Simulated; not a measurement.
# What InH (model cell, started as CsCl type) distorts into, part 2 of 3

Aim: this structure of InH (model cell, started as CsCl type) is to be tested for unstable modes, and one is followed downhill.

DFT PBE, scalar-relativistic, plane waves, PAW.

So far, highest frequency on the path or at a solved wavevector (cm⁻¹): step 2 (the dispersion) 276. Also lowest frequency on the path (cm⁻¹): step 2 -529.

The structure was built from a prototype and need not be the compound's stable phase.

## Step 5: Energy along the mode, all amplitudes (two of the runs are shown above)

An imaginary frequency means negative curvature, so the energy should fall and then rise again as anharmonic terms take over.

This step gave:

- depth at the lowest point sampled: 23.69 meV/atom
- largest atomic shift at that point: 0.6 Å

Energy from the parent against largest atomic shift:

| largest atomic shift (Å) | energy from the parent (meV/atom) |
| --- | --- |
| 0.000 | 0 |
| 0.040 | -0.13 |
| 0.080 | -0.535 |
| 0.140 | -1.67 |
| 0.220 | -4.12 |
| 0.320 | -8.41 |
| 0.450 | -15.6 |
| 0.600 | -23.7 |

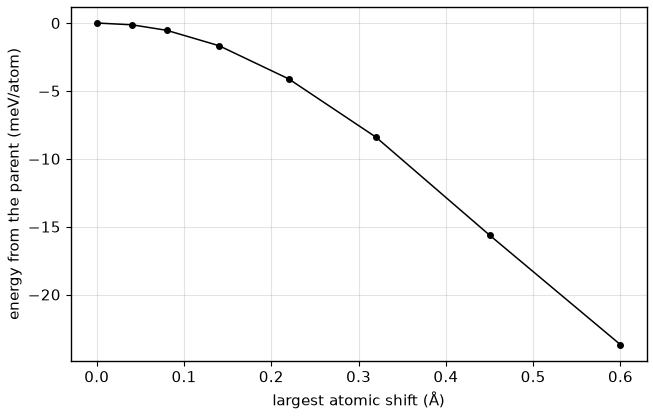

Energy from the parent against largest atomic shift.

Displacement at unit largest shift by atom:

| atom | x (Å) | y (Å) | z (Å) | size |
| --- | --- | --- | --- | --- |
| In1 | 0.000 | 0.006 | -0.006 | 0.008 |
| In2 | 0.000 | 0.000 | 0.000 | 0.000 |
| In3 | 0.000 | -0.006 | 0.006 | 0.008 |
| In4 | 0.000 | 0.000 | 0.000 | 0.000 |
| H5 | 0.000 | 0.000 | 0.000 | 0.000 |
| H6 | 0.000 | 0.707 | -0.707 | 1.000 |
| H7 | 0.000 | 0.000 | 0.000 | 0.000 |
| H8 | 0.000 | -0.707 | 0.707 | 1.000 |

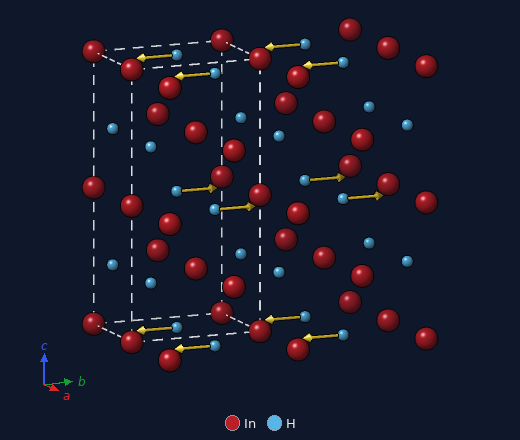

Displacement at unit largest shift as arrows, the longest 1.000 Å. 2×2×1 cells are drawn. Some periodic images of atoms are drawn too.

The lowest of the steps tried is the last one, at 0.6 Å, 23.7 meV/atom below the parent; the bottom of the well need not coincide with a step.

## Step 6: Relaxing from the distorted cell

Starting from the lowest point found, all atoms and the cell are let go, so that strain and other modes of the same symmetry can join in.

File input.yaml:

```yaml
crystal:
  lattice:
    - [3.1749981601, 0.0, 0.0]
    - [0.0, 3.1749981601, -3.1749981601]
    - [0.0, 6.3499963202, 6.3499963202]
  atoms:
    - { symbol: In, position: [0.0, 0.0011907615, 0.0] }
    - { symbol: In, position: [0.0, 0.5, 0.25] }
    - { symbol: In, position: [0.0, -0.0011907615, 0.5] }
    - { symbol: In, position: [0.0, 0.5, 0.75] }
    - { symbol: H, position: [0.5, 0.0, 0.25] }
    - { symbol: H, position: [0.5, 0.6336265558, 0.5] }
    - { symbol: H, position: [0.5, 0.0, 0.75] }
    - { symbol: H, position: [0.5, 0.3663734442, 0.0] }
kpoints:
  mp_grid: { grid: [10, 8, 4] }
hamiltonian:
  xc: pbe
scf:
  occupations: { method: methfessel_paxton, width: 0.15 }
output:
  forces: true
  stress: true
  eigenvalues: true
relax:
  adjacent_minimum: "off"
  f_tol: 0.002
  max_steps: 120
  cell: { stress_tol: 0.03 }
```

Command:

```sh
$ dft run input.yaml --threads 4 --pin off --max-ram 7168MiB --backend cpu --events-out ev --progress --plain --runs-dir out
```

Numbers of over 12 decimals in the logs are rounded to 6 here.

Output:

```text
[...]
Crystal: 8 atoms, lattice volume = 128.024 Å³
Basis set: ecut = 420 eV, 2511 PW (Γ), exchange–correlation on 48×64×128 points (8 copies of the dense FFT grid, shifted against one another)
Bands: 36, of which v1, the nominal top of the filled ones, is band 28 counted from 1 (27 counted from 0)
Symmetry: 8 space group operations
[...]
k-points: 90 of 320
[...]
SCF iter   1: F=—  HF=-22450.586134 eV  |F-HF|=—  |Δ(HF+E_count)|=         —  Δρ=1.47e-3  dr2=3.48e-3  ethr=1.77e-3  ⟨swp⟩=7.3  Hψ=13743  notcnv=0
[...]
SCF iter   7: F=-22450.581279 eV  HF=-22450.581279 eV  |F-HF|=1.20e-10  |Δ(HF+E_count)|=   1.63e-7  S|Δr|=    0.00e0  Δρ=1.41e-6  dr2=3.87e-9  ethr=1.79e-10  ⟨swp⟩=7.9  Hψ=13647  notcnv=0
SCF 1 converged in 7 iterations: F = -22450.581279 eV  dr2 = 3.87e-9
[...]
relax step   1: F+E_penalty+E_count = -22450.58127865 eV  Δ(F+E_penalty+E_count) = +0.000e0 eV  max|allowed force component| = 1.312e-1 eV/Å  Δτ_max = 0.0000 Å  P = +0.554 GPa  Ω = 128.024 Å³  (7 SCF iters, dr2 threshold 1.00e-7 eV, accepted)
Crystal: 8 atoms, lattice volume = 132.672 Å³
Basis set: ecut = 420 eV, 2591 PW (Γ), exchange–correlation on 48×64×128 points (8 copies of the dense FFT grid, shifted against one another)
[...]
SCF iter   6: F=-22450.663005 eV  HF=-22450.663005 eV  |F-HF|=6.42e-8  |Δ(HF+E_count)|=   1.05e-6  S|Δr|=    0.00e0  Δρ=1.42e-5  dr2=5.14e-7  ethr=1.43e-9  ⟨swp⟩=7.1  Hψ=12883  notcnv=0
the search or the solves at the SCF's close seem to have found levels that the self-consistency loop had missed (the run counts 1). By its estimate they hold under 1e-12 electrons; where the run keeps them, the occupations were computed again with them
SCF 2 converged in 6 iterations: F = -22450.663005 eV  dr2 = 5.14e-7
relax step   2: F+E_penalty+E_count = -22450.66300471 eV  Δ(F+E_penalty+E_count) = -8.173e-2 eV  max|allowed force component| = 8.754e-2 eV/Å  Δτ_max = 0.1808 Å  P = -0.025 GPa  Ω = 132.672 Å³  energy of the carried Pulay correction = -2.700e-3 eV  (6 SCF iters, dr2 threshold 8.00e-7 eV, accepted)
Crystal: 8 atoms, lattice volume = 133.560 Å³
Basis set: ecut = 420 eV, 2579 PW (Γ), exchange–correlation on 48×64×128 points (8 copies of the dense FFT grid, shifted against one another)
[...]
SCF iter   7: F=-22450.681353 eV  HF=-22450.681353 eV  |F-HF|=5.00e-8  |Δ(HF+E_count)|=   5.89e-8  S|Δr|=    0.00e0  Δρ=8.24e-6  dr2=1.86e-7  ethr=1.43e-9  ⟨swp⟩=6.0  Hψ=12338  notcnv=0
SCF 3 converged in 7 iterations: F = -22450.681353 eV  dr2 = 1.86e-7
relax step   3: F+E_penalty+E_count = -22450.68135334 eV  Δ(F+E_penalty+E_count) = -1.835e-2 eV  max|allowed force component| = 2.603e-1 eV/Å  Δτ_max = 0.1958 Å  P = +0.939 GPa  Ω = 133.560 Å³  energy of the carried Pulay correction = -3.205e-3 eV  (7 SCF iters, dr2 threshold 8.00e-7 eV, accepted)
[... from here on, the SCF cycles and remarks between the steps are left out ...]
relax step   4: F+E_penalty+E_count = -22450.71708972 eV  Δ(F+E_penalty+E_count) = -3.574e-2 eV  max|allowed force component| = 5.605e-2 eV/Å  Δτ_max = 0.1289 Å  P = -0.082 GPa  Ω = 135.655 Å³  energy of the carried Pulay correction = -4.383e-3 eV  (6 SCF iters, dr2 threshold 8.00e-7 eV, accepted)
relax step   5: F+E_penalty+E_count = -22450.73461220 eV  Δ(F+E_penalty+E_count) = -1.752e-2 eV  max|allowed force component| = 1.133e-2 eV/Å  Δτ_max = 0.0586 Å  P = -0.060 GPa  Ω = 135.308 Å³  energy of the carried Pulay correction = -4.189e-3 eV  (6 SCF iters, dr2 threshold 8.00e-7 eV, accepted)
relax step   6: F+E_penalty+E_count = -22450.75641379 eV  Δ(F+E_penalty+E_count) = -2.180e-2 eV  max|allowed force component| = 6.128e-2 eV/Å  Δτ_max = 0.0353 Å  P = -0.090 GPa  Ω = 134.972 Å³  energy of the carried Pulay correction = -4.001e-3 eV  (5 SCF iters, dr2 threshold 8.00e-7 eV, accepted)
relax step   7: F+E_penalty+E_count = -22450.79234485 eV  Δ(F+E_penalty+E_count) = -3.593e-2 eV  max|allowed force component| = 5.082e-2 eV/Å  Δτ_max = 0.0013 Å  P = -0.257 GPa  Ω = 132.827 Å³  energy of the carried Pulay correction = -2.789e-3 eV  (6 SCF iters, dr2 threshold 8.00e-7 eV, accepted)
relax step   8: F+E_penalty+E_count = -22450.83120815 eV  Δ(F+E_penalty+E_count) = -3.886e-2 eV  max|allowed force component| = 3.638e-2 eV/Å  Δτ_max = 0.0136 Å  P = -0.087 GPa  Ω = 129.096 Å³  energy of the carried Pulay correction = -6.314e-4 eV  (6 SCF iters, dr2 threshold 8.00e-7 eV, accepted)
relax step   9: F+E_penalty+E_count = -22450.84098258 eV  Δ(F+E_penalty+E_count) = -9.774e-3 eV  max|allowed force component| = 3.101e-2 eV/Å  Δτ_max = 0.0370 Å  P = +0.462 GPa  Ω = 125.108 Å³  energy of the carried Pulay correction = +1.744e-3 eV  (6 SCF iters, dr2 threshold 3.96e-7 eV, accepted)
relax step  10: F+E_penalty+E_count = -22450.83904243 eV  Δ(F+E_penalty+E_count) = +1.940e-3 eV  max|allowed force component| = 4.818e-2 eV/Å  Δτ_max = 0.0254 Å  P = -0.406 GPa  Ω = 127.890 Å³  energy of the carried Pulay correction = +7.937e-5 eV  (5 SCF iters, dr2 threshold 8.00e-7 eV, rejected (line search))
relax step  11: F+E_penalty+E_count = -22450.84320555 eV  Δ(F+E_penalty+E_count) = -2.223e-3 eV  max|allowed force component| = 8.760e-3 eV/Å  Δτ_max = 0.0146 Å  P = +0.146 GPa  Ω = 126.391 Å³  energy of the carried Pulay correction = +9.720e-4 eV  (9 SCF iters, accepted)
relax step  12: F+E_penalty+E_count = -22450.84307731 eV  Δ(F+E_penalty+E_count) = +1.282e-4 eV  max|allowed force component| = 4.250e-3 eV/Å  Δτ_max = 0.0039 Å  P = -0.020 GPa  Ω = 126.975 Å³  energy of the carried Pulay correction = +6.228e-4 eV  (5 SCF iters, dr2 threshold 8.54e-8 eV, accepted)
relax step  13: F+E_penalty+E_count = -22450.84317174 eV  Δ(F+E_penalty+E_count) = -9.444e-5 eV  max|allowed force component| = 3.426e-4 eV/Å  Δτ_max = 0.0028 Å  P = -0.000 GPa  Ω = 126.857 Å³  energy of the carried Pulay correction = +6.929e-4 eV  (5 SCF iters, dr2 threshold 4.27e-9 eV, accepted)
relax step  14: F+E_penalty+E_count = -22450.86716809 eV  Δ(F+E_penalty+E_count) = -2.400e-2 eV  max|allowed force component| = 2.440e-3 eV/Å  Δτ_max = 0.0000 Å  P = +0.264 GPa  Ω = 126.857 Å³  stress off target by 8.19e-1 GPa  SCF on the basis re-selected at this cell (its energy is not comparable with the rows above)  (6 SCF iters)
relax step  15: F+E_penalty+E_count = -22450.87555940 eV  Δ(F+E_penalty+E_count) = -8.391e-3 eV  max|allowed force component| = 4.534e-3 eV/Å  Δτ_max = 0.0022 Å  P = +0.158 GPa  Ω = 127.646 Å³  energy of the carried Pulay correction = -4.903e-4 eV  (5 SCF iters, dr2 threshold 8.00e-7 eV, accepted)
relax step  16: F+E_penalty+E_count = -22450.88759805 eV  Δ(F+E_penalty+E_count) = -1.204e-2 eV  max|allowed force component| = 1.021e-2 eV/Å  Δτ_max = 0.0036 Å  P = -0.142 GPa  Ω = 128.392 Å³  energy of the carried Pulay correction = -9.547e-4 eV  (6 SCF iters, dr2 threshold 3.64e-7 eV, accepted)
relax step  17: F+E_penalty+E_count = -22450.99508234 eV  Δ(F+E_penalty+E_count) = -1.075e-1 eV  max|allowed force component| = 4.913e-2 eV/Å  Δτ_max = 0.0159 Å  P = -0.160 GPa  Ω = 127.387 Å³  energy of the carried Pulay correction = -5.129e-4 eV  (6 SCF iters, dr2 threshold 8.00e-7 eV, accepted)
relax step  18: F+E_penalty+E_count = -22451.03164612 eV  Δ(F+E_penalty+E_count) = -3.656e-2 eV  max|allowed force component| = 8.958e-2 eV/Å  Δτ_max = 0.0573 Å  P = +1.167 GPa  Ω = 124.164 Å³  energy of the carried Pulay correction = +1.217e-3 eV  (6 SCF iters, dr2 threshold 8.00e-7 eV, accepted)
relax step  19: F+E_penalty+E_count = -22451.07427155 eV  Δ(F+E_penalty+E_count) = -4.263e-2 eV  max|allowed force component| = 6.481e-2 eV/Å  Δτ_max = 0.0892 Å  P = +0.602 GPa  Ω = 125.804 Å³  energy of the carried Pulay correction = +2.787e-4 eV  (6 SCF iters, dr2 threshold 8.00e-7 eV, accepted)
relax step  20: F+E_penalty+E_count = -22451.13705663 eV  Δ(F+E_penalty+E_count) = -6.279e-2 eV  max|allowed force component| = 8.235e-2 eV/Å  Δτ_max = 0.1956 Å  P = +0.245 GPa  Ω = 127.497 Å³  energy of the carried Pulay correction = -6.749e-4 eV  (6 SCF iters, dr2 threshold 8.00e-7 eV, accepted)
relax step  21: F+E_penalty+E_count = -22451.18655248 eV  Δ(F+E_penalty+E_count) = -4.950e-2 eV  max|allowed force component| = 3.061e-2 eV/Å  Δτ_max = 0.1950 Å  P = +0.180 GPa  Ω = 129.468 Å³  energy of the carried Pulay correction = -1.788e-3 eV  (6 SCF iters, dr2 threshold 6.15e-7 eV, accepted)
relax step  22: F+E_penalty+E_count = -22451.11159294 eV  Δ(F+E_penalty+E_count) = +7.496e-2 eV  max|allowed force component| = 1.135e-1 eV/Å  Δτ_max = 0.0463 Å  P = -0.398 GPa  Ω = 132.445 Å³  energy of the carried Pulay correction = -3.501e-3 eV  (6 SCF iters, dr2 threshold 5.88e-7 eV, rejected (line search))
relax step  23: F+E_penalty+E_count = -22451.19658147 eV  Δ(F+E_penalty+E_count) = -1.003e-2 eV  max|allowed force component| = 1.734e-2 eV/Å  Δτ_max = 0.0831 Å  P = -0.024 GPa  Ω = 130.396 Å³  energy of the carried Pulay correction = -2.287e-3 eV  (10 SCF iters, accepted)
relax step  24: F+E_penalty+E_count = -22451.21544025 eV  Δ(F+E_penalty+E_count) = -1.886e-2 eV  max|allowed force component| = 1.190e-2 eV/Å  Δτ_max = 0.0982 Å  P = -0.170 GPa  Ω = 130.789 Å³  energy of the carried Pulay correction = -2.462e-3 eV  (6 SCF iters, dr2 threshold 7.67e-7 eV, accepted)
relax step  25: F+E_penalty+E_count = -22451.24056823 eV  Δ(F+E_penalty+E_count) = -2.513e-2 eV  max|allowed force component| = 1.098e-2 eV/Å  Δτ_max = 0.1493 Å  P = -0.466 GPa  Ω = 131.263 Å³  energy of the carried Pulay correction = -2.665e-3 eV  (6 SCF iters, dr2 threshold 8.00e-7 eV, accepted)
relax step  26: F+E_penalty+E_count = -22451.23246000 eV  Δ(F+E_penalty+E_count) = +8.108e-3 eV  max|allowed force component| = 8.939e-2 eV/Å  Δτ_max = 0.1996 Å  P = -0.341 GPa  Ω = 129.312 Å³  energy of the carried Pulay correction = -1.499e-3 eV  (6 SCF iters, dr2 threshold 8.00e-7 eV, rejected (line search))
relax step  27: F+E_penalty+E_count = -22451.25572036 eV  Δ(F+E_penalty+E_count) = -1.515e-2 eV  max|allowed force component| = 5.684e-2 eV/Å  Δτ_max = 0.0320 Å  P = +0.044 GPa  Ω = 128.865 Å³  energy of the carried Pulay correction = -1.319e-3 eV  (10 SCF iters, accepted)
relax step  28: F+E_penalty+E_count = -22451.26457494 eV  Δ(F+E_penalty+E_count) = -8.855e-3 eV  max|allowed force component| = 2.774e-2 eV/Å  Δτ_max = 0.0651 Å  P = +0.210 GPa  Ω = 127.401 Å³  energy of the carried Pulay correction = -4.593e-4 eV  (6 SCF iters, dr2 threshold 2.02e-7 eV, accepted)
relax step  29: F+E_penalty+E_count = -22451.26547783 eV  Δ(F+E_penalty+E_count) = -9.029e-4 eV  max|allowed force component| = 4.990e-4 eV/Å  Δτ_max = 0.0145 Å  P = -0.032 GPa  Ω = 128.069 Å³  energy of the carried Pulay correction = -8.247e-4 eV  (5 SCF iters, dr2 threshold 2.17e-7 eV, accepted)
relax step  30: F+E_penalty+E_count = -22451.26555460 eV  Δ(F+E_penalty+E_count) = -7.677e-5 eV  max|allowed force component| = 6.909e-5 eV/Å  Δτ_max = 0.0016 Å  P = -0.002 GPa  Ω = 127.968 Å³  energy of the carried Pulay correction = -7.692e-4 eV  (4 SCF iters, dr2 threshold 1.20e-8 eV, accepted)
relax step  31: F+E_penalty+E_count = -22451.27094486 eV  Δ(F+E_penalty+E_count) = -5.390e-3 eV  max|allowed force component| = 5.689e-5 eV/Å  Δτ_max = 0.0000 Å  P = +0.003 GPa  Ω = 127.968 Å³  stress off target by 5.74e-2 GPa  SCF on the basis re-selected at this cell (its energy is not comparable with the rows above)  (6 SCF iters)
relax step  32: F+E_penalty+E_count = -22451.27094714 eV  Δ(F+E_penalty+E_count) = -2.282e-6 eV  max|allowed force component| = 1.038e-5 eV/Å  Δτ_max = 0.0002 Å  P = +0.001 GPa  Ω = 128.063 Å³  energy of the carried Pulay correction = -6.659e-5 eV  (4 SCF iters, dr2 threshold 8.24e-9 eV, accepted)
[...]
SCF iter   5: F=-22451.271016 eV  HF=-22451.271016 eV  |F-HF|=0.00e0  |Δ(HF+E_count)|=  2.58e-10  S|Δr|=    0.00e0  Δρ=8.80e-8  dr2=8.68e-12  ethr=1.00e-12  ⟨swp⟩=4.8  Hψ=15736  notcnv=0
SCF 33 converged in 5 iterations: F = -22451.271016 eV  dr2 = 8.68e-12
relax step  33: F+E_penalty+E_count = -22451.27101633 eV  Δ(F+E_penalty+E_count) = -6.919e-5 eV  max|allowed force component| = 9.843e-6 eV/Å  Δτ_max = 0.0000 Å  P = +0.001 GPa  Ω = 128.063 Å³  stress off target by 7.15e-3 GPa  SCF on the basis re-selected at this cell (its energy is not comparable with the rows above)  (5 SCF iters)
[...]
SCF converged after 5 iterations
[...]
Free energy (F): -22451.271016 eV
[...]
Internal energy: -22451.266419 eV  (E = F + TS)
E sigma→0 (E₀):  -22451.269867 eV
Entropy (-TS):   -0.004597 eV (-0.575 meV/atom)
Fermi energy:    8.164544 eV
[...]
--- Stress (GPa, compression-positive) ---
        0.006225      -0.000000      -0.000000
       -0.000000      -0.002001      -0.005151
       -0.000000      -0.005151      -0.002001
  P = ⅓ Tr σ = 0.0007 GPa (0.007 kbar)
--- Band table (eV; the first three rows and the last of 90) ---
  k-point 0: bands = [... 24 lower, 5.3309, 5.4954, 5.4954, 9.3635, 9.3635, 10.5064, 11.7262, 12.2437, ... 4 higher]
  k-point 1: bands = [... 24 lower, 4.7252, 5.6040, 7.1911, 7.6733, 9.5284, 10.1685, 11.4243, 12.5132, ... 4 higher]
  k-point 2: bands = [... 24 lower, 6.4017, 6.4017, 6.8517, 6.8517, 8.9667, 8.9667, 13.2992, 13.2992, ... 4 higher]
  k-point 89: bands = [... 24 lower, 4.0367, 4.0367, 4.0368, 4.0368, 11.2497, 11.2497, 11.2499, 11.2499, ... 4 higher]
--- Relaxed structure (30 steps of the walk, 27 accepted, 3 SCFs on fresh bases) ---
  F+E_penalty+E_count = -22451.27101633 eV   max|allowed force component| = 9.843e-6 eV/Å   (the final SCF, on the basis selected at the relaxed cell)
  cell:  # Å, volume = 128.0626 Å³
    - [3.416978, 0, 0]
    - [0, 4.005634, -4.005634]
    - [0, 4.678202, 4.678202]
  atoms:
    - { symbol: In, position: [0, 3.4161173948425737e-6, 0.0] }
    - { symbol: In, position: [0, 0.500000, 0.250000] }
    - { symbol: In, position: [0, -3.41611739451686e-6, 0.500000] }
    - { symbol: In, position: [0, 0.500000, 0.750000] }
    - { symbol: H, position: [0.500000, 0.0, 0.250000] }
    - { symbol: H, position: [0.500000, 0.499989, 0.500000] }
    - { symbol: H, position: [0.500000, 0.0, 0.750000] }
    - { symbol: H, position: [0.500000, 0.500011, 0.0] }
```

Elapsed: 3.7 min, on 4 threads of Arm Neoverse V1, shared host; peak memory 0.66 GiB; 14 min of CPU time.

Step by step (22 of 33):

| step | energy less that of the first step (eV) | largest force component (eV/Å) | pressure (GPa) | volume (Å³) |
| --- | --- | --- | --- | --- |
| 1 | 0.0000 | 0.1312 | 0.55 | 128.02 |
| 3 | -0.1001 | 0.2603 | 0.94 | 133.56 |
| 4 | -0.1358 | 0.0561 | -0.08 | 135.65 |
| 6 | -0.1751 | 0.0613 | -0.09 | 134.97 |
| 7 | -0.2111 | 0.0508 | -0.26 | 132.83 |
| 9 | -0.2597 | 0.0310 | 0.46 | 125.11 |
| 10 | -0.2578 | 0.0482 | -0.41 | 127.89 |
| 12 | -0.2618 | 0.0043 | -0.02 | 126.97 |
| 13 | -0.2619 | 0.0003 | 0.00 | 126.86 |
| 15 | -0.2943 | 0.0045 | 0.16 | 127.65 |
| 16 | -0.3063 | 0.0102 | -0.14 | 128.39 |
| 18 | -0.4504 | 0.0896 | 1.17 | 124.16 |
| 19 | -0.4930 | 0.0648 | 0.60 | 125.80 |
| 21 | -0.6053 | 0.0306 | 0.18 | 129.47 |
| 22 | -0.5303 | 0.1135 | -0.40 | 132.44 |
| 24 | -0.6342 | 0.0119 | -0.17 | 130.79 |
| 25 | -0.6593 | 0.0110 | -0.47 | 131.26 |
| 27 | -0.6744 | 0.0568 | 0.04 | 128.86 |
| 28 | -0.6833 | 0.0277 | 0.21 | 127.40 |
| 30 | -0.6843 | 0.0001 | 0.00 | 127.97 |
| 31* | -0.6897 | 0.0001 | 0.00 | 127.97 |
| 33* | -0.6897 | 0.0000 | 0.00 | 128.06 |

Relaxation steps marked * repeat the geometry before them on a plane-wave basis chosen anew for their cell, so energy and pressure can jump there. Other such steps can lie between the rows shown. Relaxation steps 10, 22, 26 were tried and not accepted.

Forces are held to the 8 operations that the run works with; a distortion that breaks them can't arise in this run.

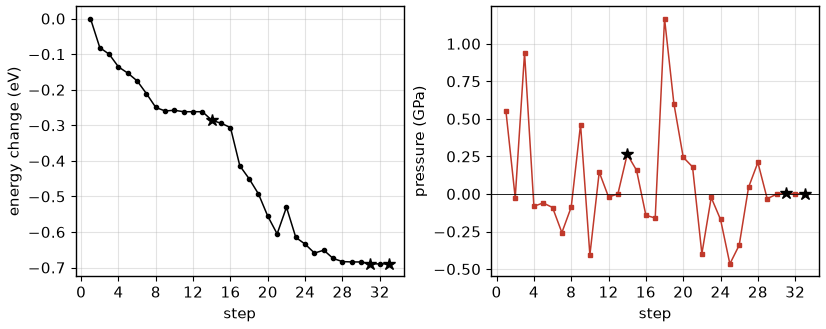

Energy and pressure along the relaxation. Stars mark steps on a basis chosen anew.

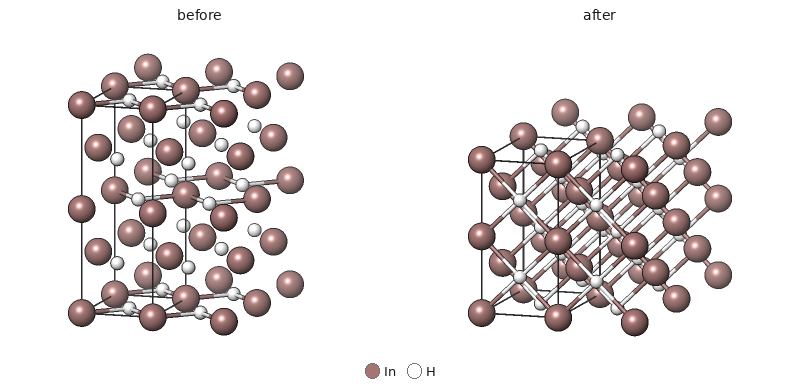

The structure before and after the relaxation, drawn at the same scale. Bonds to atoms that aren't drawn are left out.

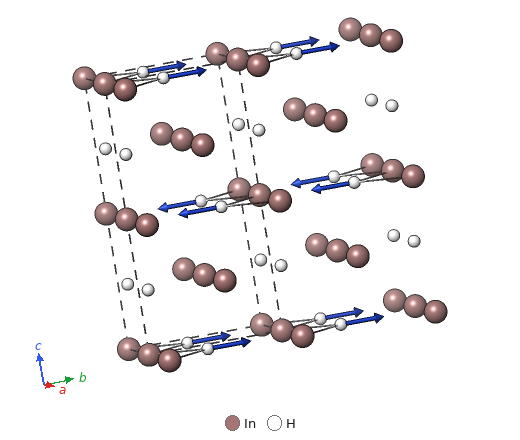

Displacements in the relaxation, exaggerated, measured against the changing cell; the longest in the cell stands for 0.76 Å. Bonds to atoms that aren't drawn are left out. 2×2×1 cells are drawn. Some periodic images of atoms are drawn too.

| cell as run | before | after | change |
| --- | --- | --- | --- |
| a (Å) | 3.175 | 3.417 | +7.6 % |
| b (Å) | 4.490 | 5.665 | +26.2 % |
| c (Å) | 8.980 | 6.616 | -26.3 % |
| volume (Å³/atom) | 16.00 | 16.01 | +0.0 % |

The atoms that moved most (Å, as changes of fractional coordinates times the final cell):

| atom | dx | dy | dz | length |
| --- | --- | --- | --- | --- |
| H8 | 0.000 | 0.535 | -0.535 | 0.757 |
| H6 | 0.000 | -0.535 | 0.535 | 0.757 |
| In3 | 0.000 | 0.005 | -0.005 | 0.007 |
| In1 | 0.000 | -0.005 | 0.005 | 0.007 |

The relaxed structure:

```xyz
8
Lattice="3.4170 0.0000 0.0000 0.0000 4.0056 -4.0056 0.0000 4.6782 4.6782" Properties=species:S:1:pos:R:3 pbc="T T T"
In    0.0000    0.0000    0.0000
In    0.0000    3.1724   -0.8333
In    0.0000    2.3391    2.3391
In    0.0000    5.5115    1.5058
H     1.7085    1.1696    1.1696
H     1.7085    4.3419    0.3363
H     1.7085    3.5087    3.5087
H     1.7085    2.0029   -2.0029
```

Numbers from this step:

```yaml
pressure: 7.41e-4 GPa
volume_per_atom: 16.01 Å³
```

The distorted start has space group Pmma; the relaxation ends in Cmmm.

(Part 2 of 3 ends here.)

[Logs are printed without paths, hosts, clocks, repeated set-up lines and the standing remarks that a program may print on its own settings, such as how far it seeks lower states.]

[Hosts, paths, dates, database ids (printed as entryN), source tags and the programs' standing remarks are cut or masked in the printed files.]
